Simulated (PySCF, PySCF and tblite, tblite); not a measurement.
# C₆H₉F₃O: telling isomers apart by computed NMR, part 4 of 4

PySCF and tblite. Atoms count from 0. The steps go on from the part before.

### Step 14. Shieldings, isomer C, conformer 1: mPW1PW91/6-31G*

What the job is given:

```
{"job": {"xc": "mPW1PW91", "basis": "6-31G*", "kind": "nmr", "pop": false}, "charge": 0, "multiplicity": 1}
F      2.776459     1.691274    -0.597118
C      2.307185     0.447650    -0.520144
F      2.327614    -0.079201    -1.744375
F      3.167623    -0.259035     0.232747
C      0.917527     0.390049     0.123193
C      0.425820    -1.061971     0.187889
C     -1.010369    -1.084832     0.716115
C     -1.884313    -0.170069    -0.146136
C     -1.273607     1.232210    -0.197729
O      0.064885     1.187329    -0.664665
H      1.014301     0.812387     1.139995
H      0.459608    -1.488620    -0.818313
H      1.087387    -1.641973     0.835005
H     -1.396972    -2.107133     0.693216
H     -1.025432    -0.740023     1.755820
H     -1.946119    -0.572691    -1.161319
H     -2.894992    -0.111639     0.265142
H     -1.816171     1.864925    -0.906818
H     -1.310237     1.700613     0.800031
```

Output:

```text
coarse grid: 16440 points
cycle   1  E = -608.5183265520  dE =  1.553e+00  |g| = 1.040e+00  |ddm| = 3.975e+00
cycle   2  E = -608.3257655217  dE =  1.926e-01  |g| = 1.516e+00  |ddm| = 1.720e+00
cycle   3  E = -608.7137733681  dE = -3.880e-01  |g| = 7.875e-02  |ddm| = 1.076e+00
cycle   4  E = -608.7147377533  dE = -9.644e-04  |g| = 4.529e-02  |ddm| = 1.030e-01
cycle   5  E = -608.7151751924  dE = -4.374e-04  |g| = 9.890e-03  |ddm| = 4.501e-02
cycle   6  E = -608.7151918500  dE = -1.666e-05  |g| = 3.241e-03  |ddm| = 1.010e-02
cycle   7  E = -608.7151938648  dE = -2.015e-06  |g| = 4.213e-04  |ddm| = 3.055e-03
final grid: 161616 points
cycle   8  E = -608.6689323034  dE = -4.534e-05  |g| = 8.768e-03  |ddm| = 2.909e-02
cycle   9  E = -608.6689212097  dE =  1.109e-05  |g| = 1.177e-02  |ddm| = 1.733e-02
cycle  10  E = -608.6689499270  dE = -2.872e-05  |g| = 8.777e-04  |ddm| = 9.401e-03
cycle  11  E = -608.6689500770  dE = -1.500e-07  |g| = 2.851e-04  |ddm| = 1.081e-03
cycle  12  E = -608.6689500922  dE = -1.517e-08  |g| = 6.300e-05  |ddm| = 2.926e-04
cycle  13  E = -608.6689500928  dE = -5.937e-10  |g| = 2.616e-05  |ddm| = 6.888e-05
converged SCF energy = -608.6689500928

GIAO shielding tensors (ppm)
atom      isotropic    diamagn.    paramagn.     s11        s22        s33       span
  0 F      288.294     470.350    -182.056    212.966    294.467    357.449    144.483
  1 C       70.367     245.249    -174.882     66.511     69.941     74.647      8.136
  2 F      296.588     474.373    -177.786    223.960    305.487    360.316    136.356
  3 F      287.864     472.685    -184.820    211.381    291.297    360.914    149.533
  4 C      119.116     244.331    -125.215    107.178    109.990    140.179     33.001
  5 C      169.185     247.478     -78.293    164.374    169.305    173.877      9.503
  6 C      171.587     243.793     -72.206    168.002    171.276    175.484      7.482
  7 C      169.200     244.711     -75.511    162.496    168.318    176.785     14.289
  8 C      128.987     240.870    -111.884    105.499    116.297    165.164     59.664
  9 O      293.779     390.946     -97.167    259.863    287.443    334.030     74.166
 10 H       28.642      30.291      -1.649     26.881     27.132     31.913      5.032
 11 H       30.608      31.360      -0.752     26.205     30.966     34.653      8.447
 12 H       30.717      30.660       0.057     25.428     30.705     36.017     10.589
 13 H       30.440      29.520       0.921     25.744     28.388     37.188     11.444
 14 H       30.826      30.326       0.501     27.129     29.119     36.231      9.102
 15 H       30.611      29.915       0.696     27.397     28.429     36.008      8.612
 16 H       31.064      29.278       1.787     26.987     28.582     37.623     10.637
 17 H       28.166      28.816      -0.650     23.461     27.472     33.565     10.103
 18 H       28.740      29.286      -0.545     23.842     28.213     34.166     10.325
```

Wall time 18 s (1 thread of Arm Neoverse V2, shared host).

This run: HOMO -7.46 eV, LUMO 2.50 eV; dipole 3.20 D.

### Step 15. Single-point energy, isomer C, conformer 1: BLYP/def2-SVP

Changed since step 14:

```diff
@@ -1,2 +1,2 @@
-{"job": {"xc": "mPW1PW91", "basis": "6-31G*", "kind": "nmr", "pop": false}, "charge": 0, "multiplicity": 1}
+{"job": {"xc": "BLYP", "basis": "def2-SVP", "kind": "sp"}, "charge": 0, "multiplicity": 1}
 F      2.776459     1.691274    -0.597118
```

Output:

```text
coarse grid: 16440 points
cycle   1  E = -607.8106572610  dE =  1.259e+00  |g| = 1.154e+00  |ddm| = 4.678e+00
cycle   2  E = -607.1553336039  dE =  6.553e-01  |g| = 2.246e+00  |ddm| = 3.568e+00
cycle   3  E = -608.0519120058  dE = -8.966e-01  |g| = 1.928e-01  |ddm| = 2.673e+00
cycle   4  E = -608.0576833661  dE = -5.771e-03  |g| = 1.155e-01  |ddm| = 3.256e-01
cycle   5  E = -608.0601860535  dE = -2.503e-03  |g| = 2.751e-02  |ddm| = 1.291e-01
cycle   6  E = -608.0603194084  dE = -1.334e-04  |g| = 9.078e-03  |ddm| = 3.591e-02
cycle   7  E = -608.0603370949  dE = -1.769e-05  |g| = 1.682e-03  |ddm| = 1.103e-02
cycle   8  E = -608.0603376323  dE = -5.374e-07  |g| = 3.720e-04  |ddm| = 2.067e-03
final grid: 161616 points
cycle   9  E = -608.1853877387  dE = -7.135e-05  |g| = 1.150e-02  |ddm| = 6.195e-02
cycle  10  E = -608.1853264673  dE =  6.127e-05  |g| = 2.067e-02  |ddm| = 2.926e-02
cycle  11  E = -608.1854165678  dE = -9.010e-05  |g| = 1.472e-03  |ddm| = 1.946e-02
cycle  12  E = -608.1854169906  dE = -4.228e-07  |g| = 4.446e-04  |ddm| = 2.239e-03
cycle  13  E = -608.1854170282  dE = -3.768e-08  |g| = 9.801e-05  |ddm| = 6.126e-04
cycle  14  E = -608.1854170296  dE = -1.347e-09  |g| = 5.118e-05  |ddm| = 1.284e-04
cycle  15  E = -608.1854170301  dE = -4.823e-10  |g| = 7.327e-06  |ddm| = 5.094e-05
converged SCF energy = -608.1854170301
```

Wall time 24 s (1 thread of Arm Neoverse V2, shared host).

In short: HOMO -5.85 eV, LUMO 0.79 eV; dipole 2.95 D.

### Step 16. Shieldings, isomer C, conformer 2: mPW1PW91/6-31G*

What the job is given:

```
{"job": {"xc": "mPW1PW91", "basis": "6-31G*", "kind": "nmr", "pop": false}, "charge": 0, "multiplicity": 1}
F     -2.919279     0.755628    -0.253983
C     -2.002440     0.003566     0.353170
F     -1.508317     0.722273     1.371697
F     -2.636417    -1.049831     0.893665
C     -0.935483    -0.506269    -0.639446
C      0.135967    -1.345323     0.073950
C      1.144128    -0.463670     0.816483
C      1.679054     0.614569    -0.128478
C      0.514418     1.404294    -0.726956
O     -0.397126     0.540651    -1.395790
H     -1.490614    -1.136670    -1.348916
H     -0.353137    -2.036793     0.763987
H      0.661304    -1.932651    -0.684574
H      0.669669     0.004602     1.682911
H      1.966957    -1.085236     1.180309
H      2.340556     1.296638     0.411150
H      2.249622     0.146352    -0.936357
H     -0.003344     1.980073     0.054064
H      0.874675     2.097048    -1.494347
```

Output:

```text
coarse grid: 16440 points
cycle   1  E = -608.5130139846  dE =  1.551e+00  |g| = 1.038e+00  |ddm| = 3.976e+00
cycle   2  E = -608.3078423183  dE =  2.052e-01  |g| = 1.536e+00  |ddm| = 1.697e+00
cycle   3  E = -608.7070755736  dE = -3.992e-01  |g| = 8.714e-02  |ddm| = 1.072e+00
cycle   4  E = -608.7082590345  dE = -1.183e-03  |g| = 5.085e-02  |ddm| = 1.174e-01
cycle   5  E = -608.7088046767  dE = -5.456e-04  |g| = 1.012e-02  |ddm| = 5.016e-02
cycle   6  E = -608.7088220297  dE = -1.735e-05  |g| = 3.330e-03  |ddm| = 1.038e-02
cycle   7  E = -608.7088241619  dE = -2.132e-06  |g| = 4.855e-04  |ddm| = 3.213e-03
final grid: 161616 points
cycle   8  E = -608.6666213895  dE = -4.602e-05  |g| = 8.672e-03  |ddm| = 2.724e-02
cycle   9  E = -608.6666082985  dE =  1.309e-05  |g| = 1.218e-02  |ddm| = 1.667e-02
cycle  10  E = -608.6666377352  dE = -2.944e-05  |g| = 8.630e-04  |ddm| = 9.422e-03
cycle  11  E = -608.6666378841  dE = -1.488e-07  |g| = 3.050e-04  |ddm| = 1.109e-03
cycle  12  E = -608.6666379023  dE = -1.824e-08  |g| = 5.884e-05  |ddm| = 3.197e-04
cycle  13  E = -608.6666379028  dE = -5.182e-10  |g| = 2.678e-05  |ddm| = 6.517e-05
converged SCF energy = -608.6666379028

GIAO shielding tensors (ppm)
atom      isotropic    diamagn.    paramagn.     s11        s22        s33       span
  0 F      283.583     470.201    -186.619    204.290    290.308    356.149    151.859
  1 C       68.437     243.861    -175.424     62.061     67.482     75.767     13.706
  2 F      276.531     477.521    -200.989    214.468    281.053    334.072    119.604
  3 F      283.587     472.016    -188.430    206.063    285.025    359.672    153.609
  4 C      125.091     242.088    -116.998    106.959    117.781    150.531     43.573
  5 C      171.071     246.169     -75.099    165.242    170.621    177.348     12.105
  6 C      175.302     244.179     -68.876    170.524    175.337    180.046      9.523
  7 C      169.903     244.665     -74.762    163.227    168.952    177.529     14.302
  8 C      133.774     242.290    -108.516    113.166    120.477    167.679     54.514
  9 O      308.070     389.356     -81.286    272.319    307.113    344.778     72.459
 10 H       28.364      28.593      -0.229     25.914     26.985     32.192      6.278
 11 H       30.558      30.072       0.486     26.414     29.660     35.599      9.185
 12 H       30.588      30.257       0.330     26.428     28.819     36.516     10.088
 13 H       30.156      30.538      -0.382     26.171     29.999     34.300      8.129
 14 H       30.759      29.819       0.941     26.028     28.514     37.736     11.707
 15 H       30.990      29.434       1.556     27.144     28.382     37.445     10.300
 16 H       30.613      29.950       0.663     26.842     28.615     36.381      9.539
 17 H       28.143      29.843      -1.700     24.231     27.986     32.210      7.979
 18 H       28.496      29.122      -0.626     23.915     27.544     34.029     10.114
```

It took 20 s on 1 thread of Arm Neoverse V2, shared host.

Key values: HOMO -7.44 eV, LUMO 2.52 eV; dipole 2.15 D.

### Step 17. Single-point energy, isomer C, conformer 2: BLYP/def2-SVP

Changed since step 16:

```diff
@@ -1,2 +1,2 @@
-{"job": {"xc": "mPW1PW91", "basis": "6-31G*", "kind": "nmr", "pop": false}, "charge": 0, "multiplicity": 1}
+{"job": {"xc": "BLYP", "basis": "def2-SVP", "kind": "sp"}, "charge": 0, "multiplicity": 1}
 F     -2.919279     0.755628    -0.253983
```

Output:

```text
coarse grid: 16440 points
cycle   1  E = -607.8037297726  dE =  1.259e+00  |g| = 1.152e+00  |ddm| = 4.668e+00
cycle   2  E = -607.1421891461  dE =  6.615e-01  |g| = 2.261e+00  |ddm| = 3.291e+00
cycle   3  E = -608.0431984429  dE = -9.010e-01  |g| = 1.969e-01  |ddm| = 2.352e+00
cycle   4  E = -608.0495110003  dE = -6.313e-03  |g| = 1.154e-01  |ddm| = 3.216e-01
cycle   5  E = -608.0520670723  dE = -2.556e-03  |g| = 2.816e-02  |ddm| = 1.316e-01
cycle   6  E = -608.0522081063  dE = -1.410e-04  |g| = 9.253e-03  |ddm| = 3.704e-02
cycle   7  E = -608.0522256954  dE = -1.759e-05  |g| = 1.797e-03  |ddm| = 1.134e-02
cycle   8  E = -608.0522262885  dE = -5.932e-07  |g| = 3.958e-04  |ddm| = 2.266e-03
final grid: 161616 points
cycle   9  E = -608.1829368985  dE = -8.658e-05  |g| = 1.106e-02  |ddm| = 5.519e-02
cycle  10  E = -608.1828770750  dE =  5.982e-05  |g| = 2.064e-02  |ddm| = 2.688e-02
cycle  11  E = -608.1829618386  dE = -8.476e-05  |g| = 1.538e-03  |ddm| = 1.887e-02
cycle  12  E = -608.1829622834  dE = -4.448e-07  |g| = 5.683e-04  |ddm| = 2.464e-03
cycle  13  E = -608.1829623481  dE = -6.464e-08  |g| = 9.907e-05  |ddm| = 7.432e-04
cycle  14  E = -608.1829623495  dE = -1.412e-09  |g| = 5.242e-05  |ddm| = 1.330e-04
cycle  15  E = -608.1829623500  dE = -5.307e-10  |g| = 6.464e-06  |ddm| = 5.118e-05
converged SCF energy = -608.1829623500
```

Wall time 27 s (1 thread of Arm Neoverse V2, shared host).

In short: HOMO -5.82 eV, LUMO 0.79 eV; dipole 1.96 D.

### Step 18. Boltzmann average, isomer C: properties at mPW1PW91/6-31G*

What the job is given:

```
{"job": {"study": "conf", "smiles": "FC(F)(F)[C@@H]1CCCCO1", "search": {"seed": 3233, "n_embed": 60, "ff_keep": 14, "window": 2.5, "nmax": 4, "temps": [250, 298.15, 350], "t_ref": 298.15, "order": 0.0005}, "level": {"nmr": {"xc": "mPW1PW91", "basis": "6-31G*"}, "sp": {"xc": "BLYP", "basis": "def2-SVP"}, "alter": {"geometry": "GFN1-xTB"}, "change": "mPW1PW91/6-31G*; energies BLYP/def2-SVP; GFN1-xTB geometries"}, "kind": "conf"}, "charge": 0, "multiplicity": 1}
F      2.776459     1.691274    -0.597118
C      2.307185     0.447650    -0.520144
F      2.327614    -0.079201    -1.744375
F      3.167623    -0.259035     0.232747
C      0.917527     0.390049     0.123193
C      0.425820    -1.061971     0.187889
C     -1.010369    -1.084832     0.716115
C     -1.884313    -0.170069    -0.146136
C     -1.273607     1.232210    -0.197729
O      0.064885     1.187329    -0.664665
H      1.014301     0.812387     1.139995
H      0.459608    -1.488620    -0.818313
H      1.087387    -1.641973     0.835005
H     -1.396972    -2.107133     0.693216
H     -1.025432    -0.740023     1.755820
H     -1.946119    -0.572691    -1.161319
H     -2.894992    -0.111639     0.265142
H     -1.816171     1.864925    -0.906818
H     -1.310237     1.700613     0.800031
```

Output:

```text
conformer  sym    E(xTB)   E(DFT)   G(298.15 K)  weight  dipole/D
    1     C1      0.000    0.000    0.000   0.8510    2.947
    2     C1      0.420    0.621    1.032   0.1490    1.957

mean shielding (ppm) by class
class atoms           250 K   298.15 K      350 K
  0 F  0,2,3        289.791    289.473    289.177
  1 C  1             70.142     70.079      70.02
  2 C  4            119.809    120.006    120.188
  3 C  5            169.404    169.466    169.524
  4 C  6            172.018    172.141    172.254
  5 C  7            169.281    169.305    169.326
  6 C  8            129.542      129.7    129.846
  7 O  9            295.438    295.908    296.344
  8 H  10             28.61     28.601     28.592
  9 H  11            30.602     30.601     30.599
 10 H  12            30.702     30.697     30.694
 11 H  13            30.407     30.398     30.389
 12 H  14            30.818     30.816     30.814
 13 H  15            30.655     30.668     30.679
 14 H  16            31.012     30.997     30.983
 15 H  17            28.163     28.162     28.162
 16 H  18            28.712     28.704     28.696
```

Run time: 89 s. Hardware: 1 thread of Arm Neoverse V2, shared host. This counts the runs that the step sums up.

Against the first level, at 298 K (shieldings, ppm; largest changes first):

| atoms | PBE0/pcSseg-1 | mPW1PW91/6-31G* | change |
| --- | --- | --- | --- |
| F0, F2, F3 | 266.4 | 289.5 | +23.1 |
| C1 | 53.4 | 70.1 | +16.7 |
| O9 | 280.1 | 295.9 | +15.8 |
| C8 | 115.2 | 129.7 | +14.5 |
| C4 | 106.9 | 120.0 | +13.1 |
| C7 | 157.6 | 169.3 | +11.7 |
| C6 | 161.0 | 172.1 | +11.1 |
| C5 | 158.4 | 169.5 | +11.0 |
| H17 | 27.44 | 28.16 | +0.72 |
| H12 | 30.02 | 30.70 | +0.68 |

Weights: from PBE0/pcSseg-1 energies 1: 93 %, 2: 7 %; from BLYP/def2-SVP energies 1: 85 %, 2: 15 % (with a dispersion term where the level has one and the same thermal terms, so they don't follow from the SCF energies alone). Times: 64 s and 89 s.

### Step 19. Assigning the signals

What the job is given:

```
{"job": {"study": "set", "relation": "regioisomers", "members": [{"smiles": "[F:1][C:2]([F:3])([F:4])[C@@H:5]1[CH2:6][CH2:7][CH2:8][O:9][CH2:10]1"}, {"smiles": "[F:1][C:2]([F:3])([F:4])[CH:5]1[CH2:6][CH2:7][O:8][CH2:9][CH2:10]1"}, {"smiles": "[F:1][C:2]([F:3])([F:4])[C@@H:5]1[CH2:6][CH2:7][CH2:8][CH2:9][O:10]1"}], "charge": 0, "search": {"seed": 3233, "n_embed": 60, "ff_keep": 14, "window": 2.5, "nmax": 4, "temps": [250, 298.15, 350], "t_ref": 298.15, "order": 0.0005}, "level": {"nmr": {"xc": "PBE0", "basis": "pcSseg-1"}}, "dp4": {"C": [2.5, 10], "H": [0.15, 10]}, "second_levels": [{"nmr": {"xc": "mPW1PW91", "basis": "6-31G*"}, "wide": true, "sp": {"xc": "BLYP", "basis": "def2-SVP"}, "alter": {"geometry": "GFN1-xTB"}, "change": "mPW1PW91/6-31G*; energies BLYP/def2-SVP; GFN1-xTB geometries"}], "kind": "set"}, "charge": 0, "multiplicity": 1}
F      3.049434     0.053136     0.412016
C      2.050933    -0.831475     0.261391
F      2.524403    -1.803212    -0.534722
F      1.858381    -1.391465     1.466245
C      0.793807    -0.188961    -0.293225
C      0.296176     0.921562     0.638013
C     -1.021862     1.465990     0.090810
C     -2.007445     0.313486    -0.104431
O     -1.487301    -0.673237    -0.970342
C     -0.311702    -1.246129    -0.467839
H      1.047199     0.229984    -1.272681
H      0.137984     0.507811     1.637374
H      1.041640     1.715385     0.710770
H     -0.846591     1.950432    -0.871162
H     -1.444201     2.198628     0.777878
H     -2.929182     0.660296    -0.574188
H     -2.248765    -0.137352     0.870527
H     -0.008957    -2.007054    -1.190595
H     -0.503755    -1.728574     0.503921
```

Output:

```text
isomer  G rel   conformers  SMILES
A     1.058      2   FC(F)(F)[C@@H]1CCCOC1
B     0.000      2   FC(F)(F)C1CCOCC1
C     2.247      2   FC(F)(F)[C@@H]1CCCCO1

signals of isomer C at the second level: probabilities [0.0, 0.0, 1.0]
```

The 3 candidates (regioisomers), with energies and dipoles from their ensembles above, at 298 K; shieldings at PBE0/pcSseg-1:

| isomer | SMILES | conformers | ΔE | ΔG | μ rms (D) |
| --- | --- | --- | --- | --- | --- |
| A | FC(F)(F)[C@@H]1CCCOC1 | 2 | 1.03 | 1.06 | 2.36 |
| B | FC(F)(F)C1CCOCC1 | 2 | 0.00 | 0.00 | 1.73 |
| C | FC(F)(F)[C@@H]1CCCCO1 | 2 | 2.30 | 2.25 | 3.60 |

Energies in kcal/mol.

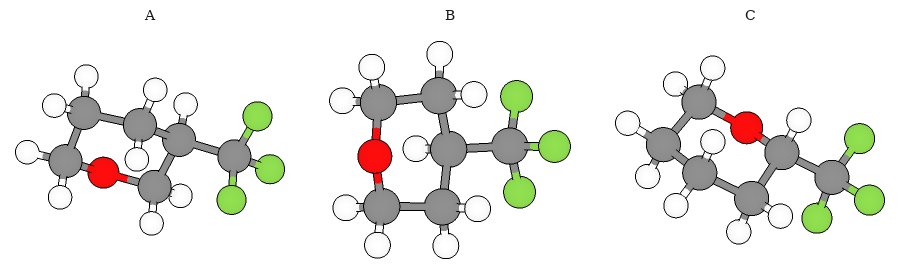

The leading conformer of each candidate.

The signals of isomer C, computed at a second level (mPW1PW91/6-31G* on GFN1-xTB geometries), stand in for a spectrum. The test takes 6 C values, 9 H values (hydrogens on carbon alone). Each candidate's shieldings are matched to them as sorted lists by a straight-line fit, or by a shift alone where signals are few or close (slope 1; a small slope inflates the errors), and the errors are weighed by Student-t tails (C: width 2.5 ppm, H: width 0.15 ppm).

| candidate | C slope | C mean error | C largest | H slope | H mean error | H largest | P(C) | P(H) | P(all) |
| --- | --- | --- | --- | --- | --- | --- | --- | --- | --- |
| A | 0.99 | 5.9 | 12.4 | 0.92 | 0.32 | 1.23 | 0.0 | 0.0 | 0.0 |
| B | 0.98 | 6.0 | 11.7 | 0.94 | 0.35 | 1.25 | 0.0 | 0.0 | 0.0 |
| C | 1.05 | 0.4 | 1.0 | 1.01 | 0.05 | 0.11 | 100.0 | 100.0 | 100.0 |

Errors in ppm, probabilities in per cent.

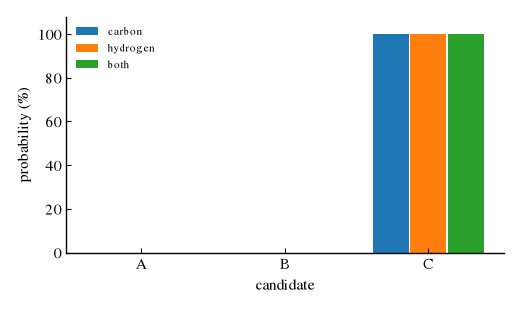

Probabilities for the signals of isomer C.

### Step 20. What came out

The summary covers parts 1 to 4.

| quantity | value |
| --- | --- |
| conformers, isomer A | 2; the first in weight is no. 1 (C1), 91 % at 298 K |
| root-mean-square dipole, isomer A | 2.36 D |
| averaged $^{13}$C shifts, isomer A (PBE0/pcSseg-1) | 135.8, 71.4, 70.0, 44.4, 28.3, 26.5 ppm |
| averaged $^{1}$H shifts, isomer A (PBE0/pcSseg-1) | 4.31, 4.03, 3.55, 3.41, 2.13, 2.08, 1.54, 1.54, 1.50 ppm |
| averaged $^{19}$F shifts, isomer A (PBE0/pcSseg-1) | -91.6 ppm |
| conformers, isomer B | 2; the first in weight is no. 1 (Cs), 97 % at 298 K |
| root-mean-square dipole, isomer B | 1.73 D |
| averaged $^{13}$C shifts, isomer B (PBE0/pcSseg-1) | 136.5, 70.2, 44.4, 28.9 ppm |
| averaged $^{1}$H shifts, isomer B (PBE0/pcSseg-1) | 4.24, 3.41, 1.97, 1.64, 1.61 ppm |
| averaged $^{19}$F shifts, isomer B (PBE0/pcSseg-1) | -94.3 ppm |
| conformers, isomer C | 2; the first in weight is no. 1 (C1), 93 % at 298 K |
| root-mean-square dipole, isomer C | 3.60 D |
| averaged $^{13}$C shifts, isomer C (PBE0/pcSseg-1) | 133.6, 80.1, 71.7, 29.3, 28.5, 25.9 ppm |
| averaged $^{1}$H shifts, isomer C (PBE0/pcSseg-1) | 4.28, 3.65, 3.54, 1.97, 1.70, 1.67, 1.60, 1.42, 1.36 ppm |
| averaged $^{19}$F shifts, isomer C (PBE0/pcSseg-1) | -95.5 ppm |
| lowest in free energy | isomer B |
| signals of C (mPW1PW91/6-31G* on GFN1-xTB geometries) | best fit C, 100 % |

In words: At 298 K conformer 1 holds 91 % of the ensemble for isomer A (94 % at 250 K, 89 % at 350 K). Among conformers of isomer A over 5 %, H18 differs by 1.06 ppm, while the average moves by 0.06 ppm from 250 to 350 K. At 298 K conformer 1 holds 97 % of the ensemble for isomer B (99 % at 250 K, 96 % at 350 K). Conformer 1 leads for isomer C with 93 % at 298 K, and its share goes from 96 % at 250 K to 91 % at 350 K. Among conformers of isomer C over 5 %, C4 differs by 5.9 ppm, while the average moves by 0.3 ppm from 250 to 350 K. Going from PBE0/pcSseg-1 to mPW1PW91/6-31G* moves F0 of isomer C most, by 23.1 ppm of raw shielding (the geometries differ too); the energies behind both averages, dispersion terms included where typed, rank the same conformer first. The test names the right isomer, C, with 100 %. The stand-in spectrum is computed, so it shares conformers and some errors with the candidates; a measured one would test harder.
